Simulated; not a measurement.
**C$_{2}$H$_{9}$GaTe (Ga(TeMe2)H3): density, localisation and related maps**

Input file:

```
crystal:
  periodic: [false, false, false]
  atoms:
    - {symbol: Ga, position_ang: [0.581646, 0.851268, -1.977616]}
    - {symbol: Te, position_ang: [0.567125, 0.822657, 0.814536]}
    - {symbol: C, position_ang: [1.049331, -1.285850, 0.966979]}
    - {symbol: C, position_ang: [-1.574905, 0.513693, 0.946715]}
    - {symbol: H, position_ang: [0.500824, -1.816256, 0.166910]}
    - {symbol: H, position_ang: [0.775581, -1.659020, 1.970426]}
    - {symbol: H, position_ang: [2.138956, -1.381566, 0.804989]}
    - {symbol: H, position_ang: [-1.863570, -0.202152, 0.155197]}
    - {symbol: H, position_ang: [-1.836407, 0.140216, 1.953318]}
    - {symbol: H, position_ang: [-2.053912, 1.493070, 0.762387]}
    - {symbol: H, position_ang: [2.147836, 0.782618, -2.230802]}
    - {symbol: H, position_ang: [-0.167231, 2.233966, -2.205259]}
    - {symbol: H, position_ang: [-0.265264, -0.492645, -2.127779]}
basis:
  gaussian: {orbitals: def2-TZVP, initial_orbitals: start.molden}
hamiltonian: {xc: pbe0, dispersion: d4}
scf: {omitted_lower_state_checks: [starts]}
output: {orbitals: {seedname: orbitals}}
```

Launched as:

```sh
dft run in.yaml --threads 2 --pin off --events-out ev --progress --plain --max-ram 32768MiB --backend cpu
```

Geometry: PBE-D4/def2-SVP; core potentials replace the inner electrons of Te.

The calculation used an electronic-structure code, RKS PBE0-D4/def2-TZVP.

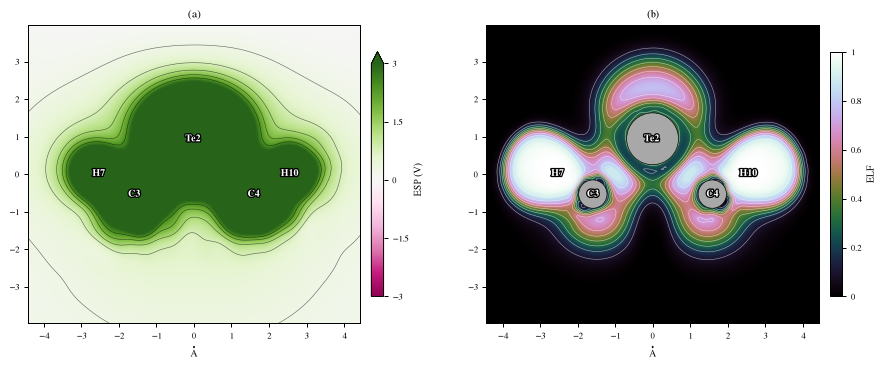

Figure 1. (a) electrostatic potential; (b) ELF on the plane of atoms C3, Te2 and C4. Grey discs cover the atomic cores in the ELF map.

> Read the bonding off the picture.

- Atoms in the plane: Te, C and H.
- C–Te (2.17 Å): the ELF peaks at about 0.90 between the atoms; a shared electron pair.
- C–H (1.11 Å): the ELF climbs to about 1 towards the hydrogen, as it does in any bond to H (an ordinary covalent bond to hydrogen).
- The potential has no marked negative region in this plane.

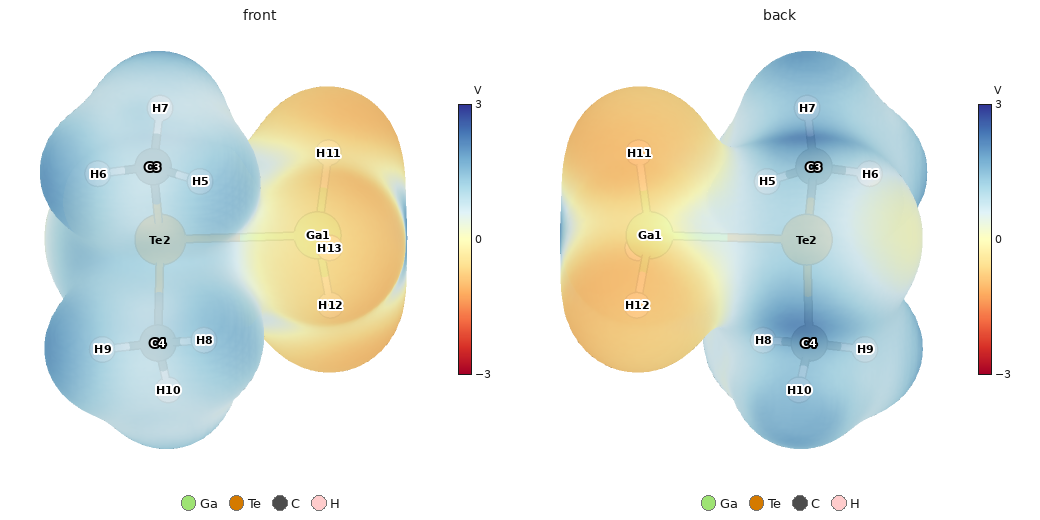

Figure 2. The electrostatic potential painted on the density surface at 0.004 e/bohr³, seen from the front and from behind; the colour scale runs from red (negative) to blue (positive).

> Which sites attract a positive test charge, and which a negative one?

A positive charge is drawn to the negative regions and a negative charge to the positive ones. The most negative region (about −1.0 V) lies over H11 and H12, the most positive (about +2.1 V) over Te2.

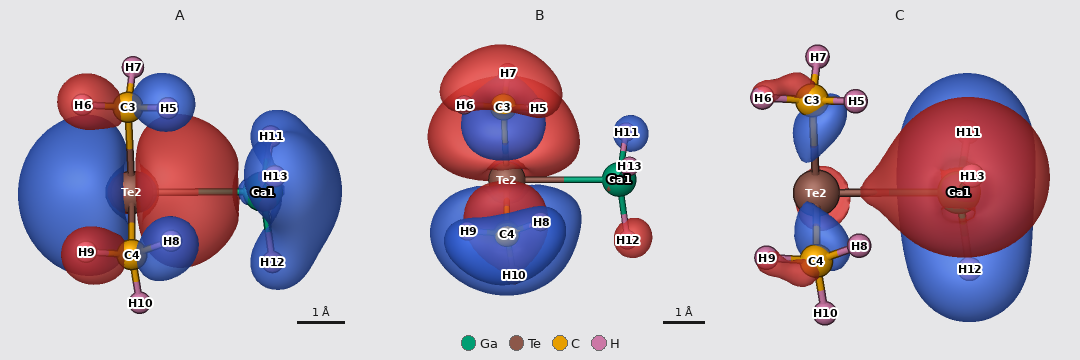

Figure 3. Three frontier orbitals at ±0.06 Å⁻³ᐟ² (red and blue are the two phases), in no order.

> Order the three orbitals by energy and name them.

C is the HOMO−1 (−7.64 eV). By Hirshfeld shares it lies mainly on Ga1 (about 35 %), H13 (about 35 %), H11 (about 15 %) and H12 (about 10 %). A is the HOMO (−7.07 eV). It lies mainly on Te2 (about 65 %) and Ga1 (about 15 %). B is the LUMO (−1.16 eV). It lies mainly on Te2 (about 55 %), C4 (about 15 %) and C3 (about 10 %).

> What is the HOMO–LUMO gap?

5.91 eV between the orbital energies.

The PBE0-D4/def2-TZVP single point behind this (13 atoms in its input) took 6 s on 2 threads of AMD EPYC 7R13. The host was shared, so the time is rough. The program was a development build.
